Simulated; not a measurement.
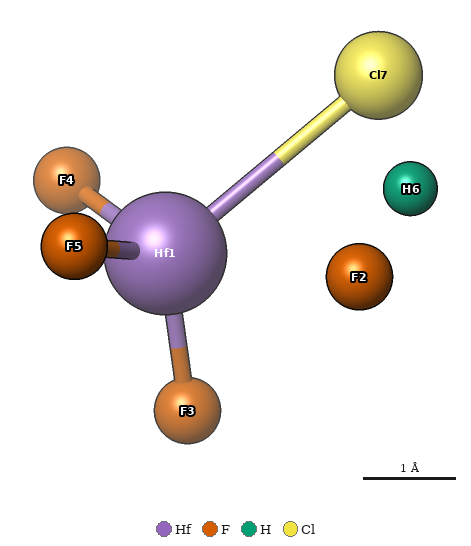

**Figure 1.** The starting structure (ball-and-stick view, seen at a tilt; atoms are numbered from 1 in the order of the input). Sticks mark near contacts. Bond lengths as drawn: Cl–Hf 3.03 Å and F–Hf 1.84 Å.

## Geometry relaxation of HfHClF$_{4}$

The run: geometry relaxation of HfHClF$_{4}$. Method and program: RKS PBE0/def2-SVP.

The input holds or restrains some coordinates. It belongs to a series of runs on one base structure; here: pulled along the bonds that form and break, towards end B. Figures and captions count atoms from 1; the log counts them from 0 in places.

## The input
```yaml
crystal:
  periodic: [false, false, false]
  atoms:
    - { symbol: Hf, position_ang: [-0.7286, -0.3731, 0.0829] }
    - { symbol: F, position_ang: [1.779, -0.1572, 0.4531] }
    - { symbol: F, position_ang: [-0.4497, -2.027, -0.6669] }
    - { symbol: F, position_ang: [-2.3645, 0.1475, -0.5819] }
    - { symbol: F, position_ang: [-0.9747, -0.4277, 1.9027] }
    - { symbol: H, position_ang: [1.892, 0.8717, -0.1546] }
    - { symbol: Cl, position_ang: [0.8465, 1.9658, -1.0353] }
basis:
  gaussian: { orbitals: def2-SVP }
hamiltonian:
  xc: pbe0
relax:
  f_tol: 0.15
  max_steps: 25
  restrain:
    - { distance: [0, 6], at: 2.77, k: 30.0 }
    - { distance: [5, 1], at: 0.88, k: 30.0 }
    - { distance: [0, 1], at: 3.62, k: 30.0 }
    - { distance: [5, 6], at: 2.63, k: 30.0 }
output:
  orbitals: {}
```

Machine: 2 threads of Arm Neoverse V2, 24 GiB of memory available, shared host.

Run as:
```bash
dft run input.yaml --threads 2 --pin off --max-ram 3072MiB --backend cpu --events-out ev --progress --plain --runs-dir out
```

## Output
```
The last accepted step is kept in [file] (removed where the run ends without a failure and the disk answers)
Engine: dft, aarch64-unknown-linux-gnu
Functional definition: PBE0
  parameter a = 0.25
  parameter kappa = 0.804
  parameter beta = 0.06672455060314922
  exchange = (1 - a)*pbe_x(kappa = kappa, mu = beta*pi^2/3) + a*exact_x
  correlation = pbe_c(beta = beta)
1122 factors; integrals over basis functions are off by at most 3.5e-4 eV
mean field evaluation 1: about -24686.9342 eV, gradient 6.4e1 eV
mean field evaluation 2: about -24660.9960 eV, gradient 1.4e2 eV
mean field evaluation 4: about -24693.8276 eV, gradient 5.2e0 eV
mean field evaluation 8: about -24693.9165 eV, gradient 5.1e-2 eV
mean field evaluation 16: about -24693.9165 eV, gradient 6.6e-5 eV
mean field -24693.91648959 eV, -907.4846928546 hartree, gradient 6.6e-5 eV, S^2 0.000000; 0 other end points of the search recorded, 0 dependent functions left out
the calculation of the forces begins
reference -24693.91654563 eV, -907.4846949139 hartree; 33, 33 occupied and 78, 78 virtual orbitals, 1122 factors
relax step   1: F+E_penalty+E_count = -24693.91648959 eV  Δ(F+E_penalty+E_count) = +0.000e0 eV  max|allowed force component| = 4.405e0 eV/Å  E_restraint = 31.53930008 eV  max|allowed force component, restraints' pulls added| = 3.176e1 eV/Å  Δτ_max = 0.0000 Å  (26 SCF iters, accepted)
  distance Hf 0 - Cl 6 = 3.0334 Å
  distance H 5 - F 1 = 1.2003 Å
  distance Hf 0 - F 1 = 2.5440 Å
  distance H 5 - Cl 6 = 1.7509 Å
these checks for a lower state are left out or cut short: starts, cluster_reference, orbital_swaps, neighbouring_geometries, increment
1122 factors; integrals over basis functions are off by at most 4.0e-4 eV
mean field -24693.75224296 eV, -907.4786569024 hartree, gradient 1.3e-5 eV, S^2 0.000000; 0 other end points of the search recorded, 0 dependent functions left out
the calculation of the forces begins
reference -24693.75229901 eV, -907.4786589621 hartree; 33, 33 occupied and 78, 78 virtual orbitals, 1122 factors
relax step   2: F+E_penalty+E_count = -24693.75224296 eV  Δ(F+E_penalty+E_count) = +1.642e-1 eV  max|allowed force component| = 7.012e0 eV/Å  E_restraint = 15.97761452 eV  max|allowed force component, restraints' pulls added| = 2.221e1 eV/Å  Δτ_max = 0.1948 Å  (34 SCF iters, accepted)
  distance Hf 0 - Cl 6 = 3.0115 Å
  distance H 5 - F 1 = 1.0441 Å
  distance Hf 0 - F 1 = 2.8419 Å
  distance H 5 - Cl 6 = 2.0180 Å
these checks for a lower state are left out or cut short: starts, cluster_reference, orbital_swaps, neighbouring_geometries, increment
1122 factors; integrals over basis functions are off by at most 4.3e-4 eV
mean field evaluation 32: about -24693.6945 eV, gradient 2.1e-5 eV
mean field -24693.69447900 eV, -907.4765341159 hartree, gradient 2.1e-5 eV, S^2 0.000000; 0 other end points of the search recorded, 0 dependent functions left out
the calculation of the forces begins
reference -24693.69453517 eV, -907.4765361800 hartree; 33, 33 occupied and 78, 78 virtual orbitals, 1122 factors
relax step   3: F+E_penalty+E_count = -24693.69447900 eV  Δ(F+E_penalty+E_count) = +5.776e-2 eV  max|allowed force component| = 7.688e0 eV/Å  E_restraint = 5.87816656 eV  max|allowed force component, restraints' pulls added| = 1.455e1 eV/Å  Δτ_max = 0.1949 Å  (36 SCF iters, accepted)
  distance Hf 0 - Cl 6 = 2.9323 Å
  distance H 5 - F 1 = 0.9004 Å
  distance Hf 0 - F 1 = 3.1129 Å
  distance H 5 - Cl 6 = 2.3014 Å
these checks for a lower state are left out or cut short: starts, cluster_reference, orbital_swaps, neighbouring_geometries, increment
1122 factors; integrals over basis functions are off by at most 4.4e-4 eV
mean field -24693.99646997 eV, -907.4876320793 hartree, gradient 2.4e-5 eV, S^2 0.000000; 0 other end points of the search recorded, 0 dependent functions left out
the calculation of the forces begins
reference -24693.99652634 eV, -907.4876341511 hartree; 33, 33 occupied and 78, 78 virtual orbitals, 1122 factors
relax step   4: F+E_penalty+E_count = -24693.99646997 eV  Δ(F+E_penalty+E_count) = -3.020e-1 eV  max|allowed force component| = 5.303e0 eV/Å  E_restraint = 1.46060576 eV  max|allowed force component, restraints' pulls added| = 8.185e0 eV/Å  Δτ_max = 0.1952 Å  (30 SCF iters, accepted)
  distance Hf 0 - Cl 6 = 2.8165 Å
  distance H 5 - F 1 = 0.8802 Å
  distance Hf 0 - F 1 = 3.3492 Å
  distance H 5 - Cl 6 = 2.4821 Å
these checks for a lower state are left out or cut short: starts, cluster_reference, orbital_swaps, neighbouring_geometries, increment
1122 factors; integrals over basis functions are off by at most 4.2e-4 eV
mean field -24694.53124338 eV, -907.5072846398 hartree, gradient 1.8e-5 eV, S^2 0.000000; 0 other end points of the search recorded, 0 dependent functions left out
the calculation of the forces begins
reference -24694.53129967 eV, -907.5072867083 hartree; 33, 33 occupied and 78, 78 virtual orbitals, 1122 factors
relax step   5: F+E_penalty+E_count = -24694.53124338 eV  Δ(F+E_penalty+E_count) = -5.348e-1 eV  max|allowed force component| = 2.206e0 eV/Å  E_restraint = 0.12750174 eV  max|allowed force component, restraints' pulls added| = 1.164e0 eV/Å  Δτ_max = 0.1987 Å  (35 SCF iters, accepted)
  distance Hf 0 - Cl 6 = 2.6811 Å
  distance H 5 - F 1 = 0.8993 Å
  distance Hf 0 - F 1 = 3.6056 Å
  distance H 5 - Cl 6 = 2.6336 Å
these checks for a lower state are left out or cut short: starts, cluster_reference, orbital_swaps, neighbouring_geometries, increment
1122 factors; integrals over basis functions are off by at most 4.3e-4 eV
mean field -24694.57752003 eV, -907.5089852753 hartree, gradient 2.1e-5 eV, S^2 0.000000; 0 other end points of the search recorded, 0 dependent functions left out
the calculation of the forces begins
reference -24694.57757627 eV, -907.5089873419 hartree; 33, 33 occupied and 78, 78 virtual orbitals, 1122 factors
relax step   6: F+E_penalty+E_count = -24694.57752003 eV  Δ(F+E_penalty+E_count) = -4.628e-2 eV  max|allowed force component| = 2.053e0 eV/Å  E_restraint = 0.12764888 eV  max|allowed force component, restraints' pulls added| = 7.711e-1 eV/Å  Δτ_max = 0.1417 Å  (30 SCF iters, accepted)
  distance Hf 0 - Cl 6 = 2.6816 Å
  distance H 5 - F 1 = 0.9015 Å
  distance Hf 0 - F 1 = 3.6130 Å
  distance H 5 - Cl 6 = 2.6167 Å
these checks for a lower state are left out or cut short: starts, cluster_reference, orbital_swaps, neighbouring_geometries, increment
1122 factors; integrals over basis functions are off by at most 4.3e-4 eV
mean field -24694.57928163 eV, -907.5090500127 hartree, gradient 2.6e-5 eV, S^2 0.000000; 0 other end points of the search recorded, 0 dependent functions left out
the calculation of the forces begins
reference -24694.57933782 eV, -907.5090520778 hartree; 33, 33 occupied and 78, 78 virtual orbitals, 1122 factors
relax step   7: F+E_penalty+E_count = -24694.57928163 eV  Δ(F+E_penalty+E_count) = -1.762e-3 eV  max|allowed force component| = 2.014e0 eV/Å  E_restraint = 0.13315869 eV  max|allowed force component, restraints' pulls added| = 5.454e-1 eV/Å  Δτ_max = 0.0760 Å  (30 SCF iters, rejected (line search))
  distance Hf 0 - Cl 6 = 2.6843 Å
  distance H 5 - F 1 = 0.9184 Å
  distance Hf 0 - F 1 = 3.6152 Å
  distance H 5 - Cl 6 = 2.6242 Å
these checks for a lower state are left out or cut short: starts, cluster_reference, orbital_swaps, neighbouring_geometries, increment
1122 factors; integrals over basis functions are off by at most 4.2e-4 eV
mean field evaluation 64: about -24694.5894 eV, gradient 2.9e-1 eV
mean field -24694.58958068 eV, -907.5094284961 hartree, gradient 1.9e-5 eV, S^2 0.000000; 0 other end points of the search recorded, 0 dependent functions left out
the calculation of the forces begins
reference -24694.58963690 eV, -907.5094305620 hartree; 33, 33 occupied and 78, 78 virtual orbitals, 1122 factors
relax step   8: F+E_penalty+E_count = -24694.58958068 eV  Δ(F+E_penalty+E_count) = -1.206e-2 eV  max|allowed force component| = 2.032e0 eV/Å  E_restraint = 0.12725102 eV  max|allowed force component, restraints' pulls added| = 7.656e-2 eV/Å  Δτ_max = 0.0371 Å  (31 SCF iters, accepted)
```

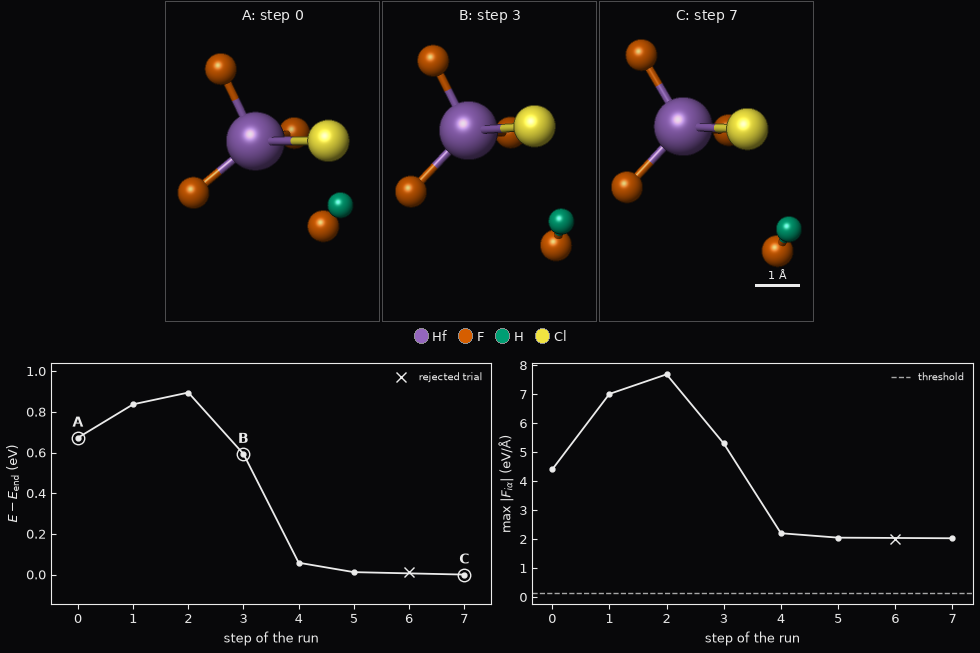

**Figure 2.** Frames of the restrained relaxation (ball-and-stick view, seen at a tilt) above the curves, on which the letters mark them (the first geometry is step 0 here and step 1 in the log).

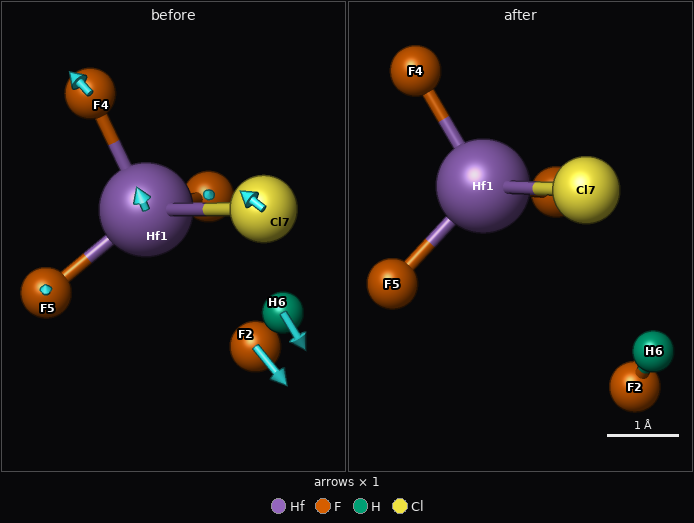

**Figure 3.** Before (left) and after (right) the restrained relaxation, at one scale (ball-and-stick view, seen at a tilt). The teal arrows give the displacements, at true length. Over 7 geometry steps the energy falls by 0.673 eV. Largest force component: 4.4 eV/Å at the start, 2 eV/Å at the end. The line search rejected the trial step at point 6 (counted from 0) and went back. The largest move after the best rigid fit is that of F2, 0.75 Å. Largest moves by element: F 0.75 Å, H 0.66 Å, Cl 0.47 Å, Hf 0.38 Å. Distances before and after: Hf1–Cl7 3.033 → 2.684 Å, F2–H6 1.200 → 0.912 Å, Hf1–F3 1.837 → 1.888 Å. New bonds form: F2–H6 (1.20 → 0.91 Å). Among the angles that change: F4–Hf1–Cl7 96.3° → 108.8°, F3–Hf1–F5 113.4° → 107.6°, F5–Hf1–Cl7 117.2° → 112.9°. (Atoms are counted from 1 in the order of the input.)

```
  distance Hf 0 - Cl 6 = 2.6841 Å
  distance H 5 - F 1 = 0.9118 Å
  distance Hf 0 - F 1 = 3.6121 Å
  distance H 5 - Cl 6 = 2.6248 Å
1122 factors; integrals over basis functions are off by at most 4.2e-4 eV
mean field -24694.58958068 eV, -907.5094284961 hartree, gradient 1.9e-5 eV, S^2 0.000000; 1 other end points of the search recorded, 0 dependent functions left out
the calculation of the forces begins
reference -24694.58963690 eV, -907.5094305620 hartree; 33, 33 occupied and 78, 78 virtual orbitals, 1122 factors
Total energy: -24694.58963690 eV, -907.5094305620 hartree
Atom 0 at    -1.038681    -0.202811    -0.073478 Å, force     1.688630     1.919653    -0.767757 eV/Å
Atom 1 at     2.513791    -0.114048     0.573861 Å, force    -0.206648    -0.761276     0.480951 eV/Å
Atom 2 at    -0.472619    -1.883505    -0.721795 Å, force    -0.044128     0.062488    -0.020827 eV/Å
Atom 3 at    -2.828001     0.016752    -0.627782 Å, force     0.004833    -0.029394     0.016073 eV/Å
Atom 4 at    -1.066239    -0.296531     1.811299 Å, force    -0.033498     0.022694    -0.050803 eV/Å
Atom 5 at     2.481569     0.620986     0.035200 Å, force    -0.132090     0.817854    -0.565304 eV/Å
Atom 6 at     0.410180     1.859158    -0.997306 Å, force    -1.277099    -2.032019     0.907666 eV/Å
Dipole moment:    -0.173514     0.007954    -0.082559 e Å
```

## Trajectory as extended XYZ (Å, eV, eV/Å), 8 frames, from step=1 to step=8
```
7
Properties=species:S:1:pos:R:3:forces:R:3 step=1 energy=-24693.91649
Hf   -0.7286   -0.3731    0.0829    4.4052   2.9500  -0.9376
F     1.7790   -0.1572    0.4531   -0.9653   2.0629  -1.4574
F    -0.4497   -2.0270   -0.6669    0.0564  -1.6256  -0.5720
F    -2.3645    0.1475   -0.5819   -1.4594   0.4066  -0.5504
F    -0.9747   -0.4277    1.9027   -0.4059  -0.2351   1.6641
H     1.8920    0.8717   -0.1546   -1.2102  -1.9479   0.9507
Cl    0.8465    1.9658   -1.0353   -0.4207  -1.6109   0.9026
7
Properties=species:S:1:pos:R:3:forces:R:3 step=2 energy=-24693.75224
Hf   -0.8308   -0.3339    0.0384    7.0122   1.1624   0.7021
F     1.9702   -0.1245    0.4714   -0.7985   2.2620  -1.5452
F    -0.4521   -2.0301   -0.6684   -0.1491  -0.3556  -0.1628
F    -2.4011    0.1578   -0.5958   -4.4835   1.1453  -1.6404
F    -0.9781   -0.4282    1.9056   -0.2607  -0.0488   0.3593
H     1.9704    0.7659   -0.0740   -0.3184  -2.1778   1.2703
Cl    0.7215    1.9931   -1.0772   -1.0019  -1.9875   1.0167
7
Properties=species:S:1:pos:R:3:forces:R:3 step=3 energy=-24693.69448
Hf   -0.9055   -0.2885   -0.0043    7.6883   0.2052   1.4335
F     2.1616   -0.0933    0.4906   -0.3797  -1.9533   1.1210
F    -0.4559   -2.0222   -0.6669   -0.3396   0.5715   0.0760
F    -2.4719    0.1738   -0.6205   -5.3752   1.2481  -1.8925
F    -0.9800   -0.4266    1.8976   -0.2082   0.1324  -0.5857
H     2.0813    0.6642    0.0106   -0.1889   2.0839  -1.3141
Cl    0.5705    1.9926   -1.1071   -1.1968  -2.2878   1.1618
7
Properties=species:S:1:pos:R:3:forces:R:3 step=4 energy=-24693.99647
Hf   -0.9449   -0.2525   -0.0341    5.3030   0.5802   0.7094
F     2.3526   -0.0959    0.5305    0.1875  -2.8280   1.7702
F    -0.4663   -1.9995   -0.6645   -0.3409   0.8225   0.1015
F    -2.5662    0.1908   -0.6506   -3.2997   0.5722  -1.0380
F    -0.9854   -0.4202    1.8748   -0.1573   0.2246  -0.8200
H     2.1755    0.6231    0.0547   -0.5943   3.0134  -1.9644
Cl    0.4347    1.9542   -1.1109   -1.0984  -2.3849   1.2413
7
Properties=species:S:1:pos:R:3:forces:R:3 step=5 energy=-24694.53124
Hf   -1.0002   -0.2174   -0.0674    2.2059   1.6796  -0.5851
F     2.5459   -0.1055    0.5754    0.0158  -1.4528   0.8934
F    -0.4995   -1.9321   -0.6948   -0.0775   0.2043  -0.0691
F    -2.7365    0.1288   -0.6458   -0.7096  -0.0322  -0.1214
F    -1.0152   -0.3696    1.8198   -0.0645   0.1378  -0.1715
H     2.3572    0.6270    0.0890   -0.3415   1.5850  -1.0391
Cl    0.3482    1.8688   -1.0762   -1.0285  -2.1216   1.0927
7
Properties=species:S:1:pos:R:3:forces:R:3 step=6 energy=-24694.57752
Hf   -1.0374   -0.2064   -0.0773    1.8598   1.8749  -0.5950
F     2.5108   -0.0867    0.5937   -0.1648  -1.2676   0.9658
F    -0.4753   -1.8947   -0.7154   -0.0568   0.1128  -0.0308
F    -2.8176    0.0320   -0.6353   -0.1570  -0.0275  -0.0252
F    -1.0570   -0.3055    1.8099   -0.0561   0.0351  -0.1376
H     2.4702    0.5979    0.0085   -0.1609   1.3249  -1.0472
Cl    0.4063    1.8635   -0.9840   -1.2642  -2.0526   0.8701
7
Properties=species:S:1:pos:R:3:forces:R:3 step=7 energy=-24694.57928 accepted=F
Hf   -1.0560   -0.1996   -0.0806    1.5973   1.9372  -0.6645
F     2.4912   -0.0777    0.6066   -0.1997  -0.4259   0.2652
F    -0.4633   -1.8724   -0.7287   -0.0522   0.0835  -0.0015
F    -2.8598   -0.0169   -0.6271    0.2061  -0.0137   0.0473
F    -1.0792   -0.2760    1.8058   -0.0452  -0.0105  -0.1112
H     2.5344    0.5833   -0.0295   -0.1217   0.4437  -0.3128
Cl    0.4327    1.8593   -0.9465   -1.3846  -2.0143   0.7776
7
Properties=species:S:1:pos:R:3:forces:R:3 step=8 energy=-24694.58958
Hf   -1.0387   -0.2028   -0.0735    1.6886   1.9197  -0.7678
F     2.5138   -0.1140    0.5739   -0.2066  -0.7613   0.4810
F    -0.4726   -1.8835   -0.7218   -0.0441   0.0625  -0.0208
F    -2.8280    0.0168   -0.6278    0.0048  -0.0294   0.0161
F    -1.0662   -0.2965    1.8113   -0.0335   0.0227  -0.0508
H     2.4816    0.6210    0.0352   -0.1321   0.8179  -0.5653
Cl    0.4102    1.8592   -0.9973   -1.2771  -2.0320   0.9077
```

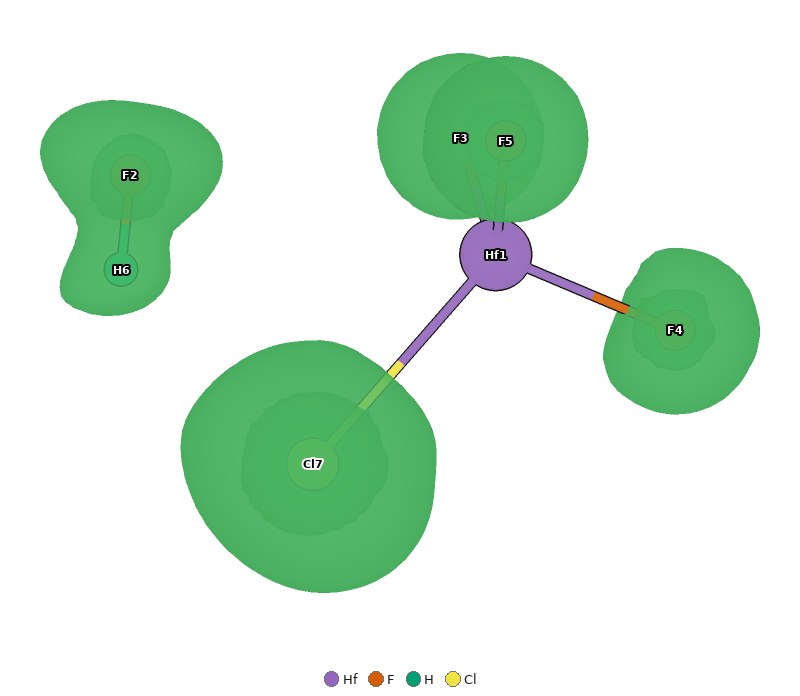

**Figure 4.** Isosurface of the electron localisation function at 0.75 (green), seen at a tilt. Only the valence region is drawn (cores and ρ < 0.01 e/Å³ removed). Profiles from the grid: Hf1···F2 (3.61 Å): the ELF is only about 0 between them (a non-bonded, intermolecular contact). Hf–F (1.89 Å): the ELF peaks at about 0.85 in the valence shell of F, 0.5 Å from its nucleus, and drops to about 0.20 between the two atoms.

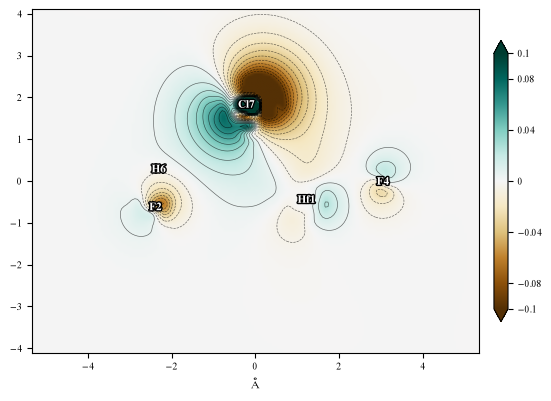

**Figure 5.** The HOMO on the plane of atoms F4, Hf1 and Cl7 (values in Å⁻³ᐟ²; the overall sign is arbitrary). Its energy is −9.17 eV.

## Summary

- outcome: converged under the restraints of the input
- total energy: −24694.5896 eV
- mean-field energy: −24694.5896 eV
- largest force (length of the vector) at the end, held atoms and coordinates included: 2.669 eV/Å
- wall time: 34 s (CPU time 65 s)
- peak memory: 0.26 GiB
